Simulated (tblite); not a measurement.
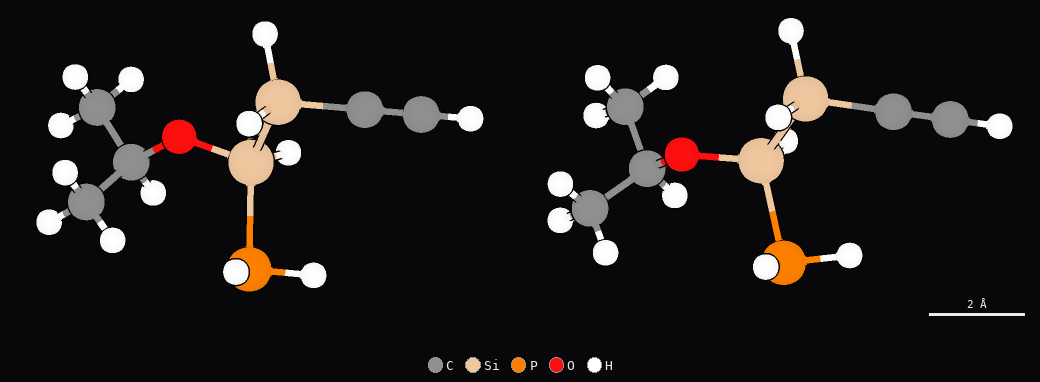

Two geometries of C5H13OPSi2, drawn at one scale. One is the start of a relaxation, the other its converged end. The picture is a ball-and-stick view, seen at a tilt.

These are results of GFN2-xTB geometry optimisation, gas phase in tblite 0.8.0, not measurements. 

> Which of the two is the end point?

The left one is the relaxed one. The energy falls by 7.29 kcal/mol in 112 geometry steps. An H atom moves most after the best rigid fit: 0.73 Å. Largest moves by element: H 0.73 Å, O 0.67 Å, C 0.52 Å, P 0.49 Å, Si 0.30 Å. Among the contacts that change: O–Si 1.676 → 1.623 Å, H–P 1.423 → 1.381 Å, P–Si 2.222 → 2.258 Å, Si–Si 2.338 → 2.313 Å. Bond angles that change, for instance: Si–Si–O 111.0° → 99.0°, Si–Si–P 110.9° → 120.0°, Si–O–C 119.9° → 128.5°. Among other motions, groups turn about O–Si by about 35°, C–O by about 35°.

Timing: the GFN2-xTB geometry optimisation behind this (22 atoms in its input) needed 5.1 s on one thread of Intel Xeon at 2.5 GHz, with a peak memory of 0.18 GiB. The host was shared with other jobs.
